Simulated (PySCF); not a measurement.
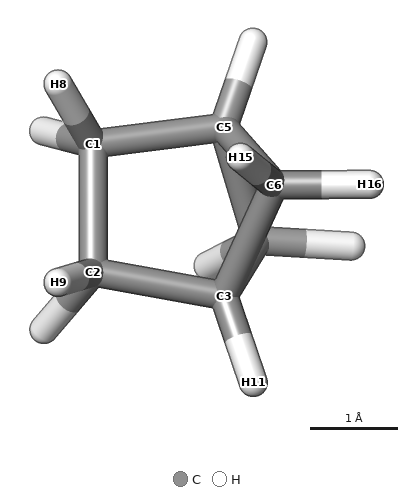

The structure as given in the input (stick view, seen at a tilt; atoms are numbered from 1 in the order of the input).

**Excited-state calculation, with input and output: C$_{6}$H$_{10}$**

- system: C$_{6}$H$_{10}$
- method: TDDFT CAM-B3LYP/def2-SVPD, vertical, IEF-PCM water (non-equilibrium linear response), core orbitals frozen in the response (PySCF 2.14.0)

The geometry comes from this level: PBE0-D3(BJ)/def2-SVP. It belongs to a series of runs on one base structure; here: solvent water.

The input
```
{"job": {"kind": "uv", "xc": "CAM-B3LYP", "basis": "def2-SVPD", "solvent": "water", "nstates": 6, "ntriplets": 0}, "charge": 0, "multiplicity": 1}
C     -0.287907     1.199253    -0.756817
C     -0.152173     1.056171     0.784723
C      0.418157    -0.365266     0.847327
C     -0.470521    -1.113327    -0.172309
C      0.238939    -0.178016    -1.176668
C      1.482539    -0.334328    -0.272976
H     -1.327438     1.362999    -1.080966
H      0.322638     2.019610    -1.164972
H      0.531737     1.798751     1.224245
H     -1.116888     1.140305     1.308447
H      0.632925    -0.779063     1.843063
H     -0.174712    -2.165594    -0.295302
H     -1.565895    -1.038419    -0.068406
H      0.269700    -0.397829    -2.252911
H      2.226894     0.479182    -0.264034
H      1.985098    -1.303445    -0.406519
```

The first line tells a small driver script what to run in PySCF; the rest is the geometry in Å.

Hardware: 1 CPU thread, shared host.

Launched with:
```bash
OMP_NUM_THREADS=1 python <driver script> task.json out
```

Output
```
coarse grid: 12720 points
cycle   1  E = -234.2469146369  dE =  9.821e-01  |g| = 2.618e-01  |ddm| = 6.739e+00
cycle   2  E = -234.2558965095  dE = -8.982e-03  |g| = 2.199e-01  |ddm| = 9.600e-01
cycle   3  E = -234.2678847277  dE = -1.199e-02  |g| = 3.783e-02  |ddm| = 6.161e-01
cycle   4  E = -234.2682312376  dE = -3.465e-04  |g| = 8.944e-03  |ddm| = 1.975e-01
cycle   5  E = -234.2682479727  dE = -1.674e-05  |g| = 2.973e-03  |ddm| = 3.526e-02
cycle   6  E = -234.2682500760  dE = -2.103e-06  |g| = 2.197e-04  |ddm| = 5.933e-03
final grid: 120968 points
cycle   7  E = -234.3203803514  dE = -4.189e-05  |g| = 3.392e-03  |ddm| = 1.828e-01
cycle   8  E = -234.3203803834  dE = -3.203e-08  |g| = 3.542e-03  |ddm| = 2.862e-02
cycle   9  E = -234.3203834762  dE = -3.093e-06  |g| = 1.626e-04  |ddm| = 1.048e-02
cycle  10  E = -234.3203834838  dE = -7.656e-09  |g| = 7.648e-05  |ddm| = 1.705e-03
cycle  11  E = -234.3203834852  dE = -1.346e-09  |g| = 2.211e-05  |ddm| = 2.243e-04
cycle  12  E = -234.3203834853  dE = -1.281e-10  |g| = 2.825e-06  |ddm| = 5.378e-05
```

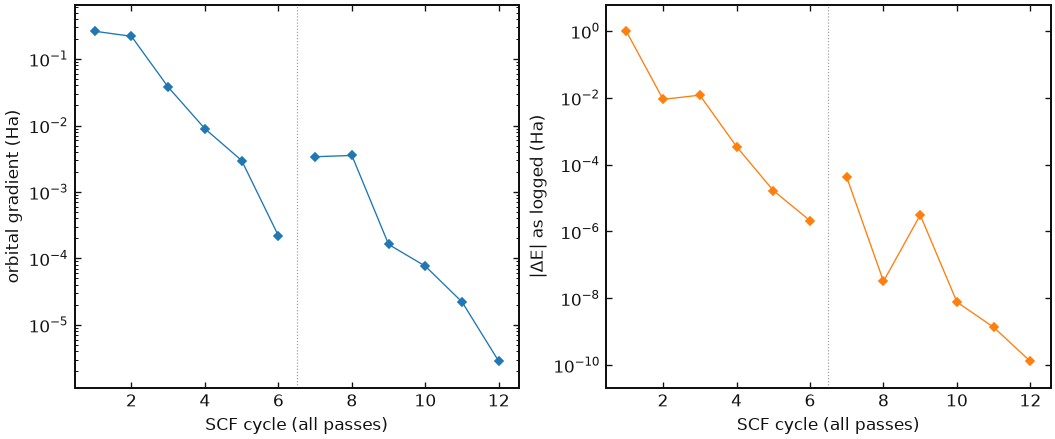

Convergence of the self-consistent field: orbital gradient and size of the energy change against the SCF cycle. The dotted line marks the change from a coarse to the final integration grid. The first 6 cycles use a coarse grid, the final grid takes over at cycle 7, and the field converges after 12 cycles in all.

```
converged SCF energy = -234.3203834853

Static polarisability (au): isotropic 90.769, principal 89.437 90.503 92.368

Singlet excitations
state   eV       nm        f      main configurations
  1   8.4082    147.5   0.00001   H->L 0.90
  2   8.5477    145.0   0.00642   H-1->L 0.92
  3   8.6209    143.8   0.09264   H-2->L 0.85, H->L+1 0.10
  4   8.9567    138.4   0.01807   H-3->L 0.91
  5   9.0126    137.6   0.02114   H->L+1 0.80, H-2->L 0.08
  6   9.0387    137.2   0.00034   H-1->L+1 0.90
```

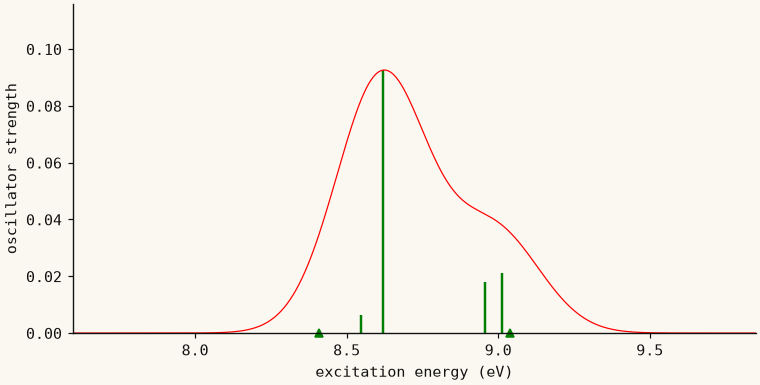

Computed excitations as sticks (degenerate states added up, dark ones marked on the axis), with a Gaussian envelope of 0.35 eV full width at half maximum, scaled to the tallest. Of the 6 states the lowest lies at 8.41 eV (f = 0.000); the strongest line is at 8.62 eV, or 144 nm (f = 0.093).

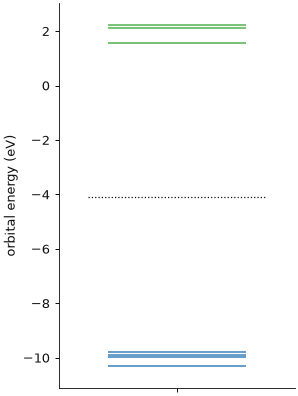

Orbital energies near the frontier; the dotted line parts filled from empty levels, and levels within 0.02 eV of each other stand side by side. Highest filled −9.78 eV, lowest empty 1.57 eV, 11.35 eV apart.

Results in brief

```tsv
quantity	value
outcome	converged
total energy	−234.320383 hartree
HOMO	−9.78 eV
LUMO	1.57 eV
dipole moment	0.07 D
mean polarisability	90.77 a.u.
lowest excitation	8.41 eV
wall time	58 s
peak memory	0.97 GiB
```

Hardware used: one thread of Arm Neoverse N1. The machine was shared with other jobs.
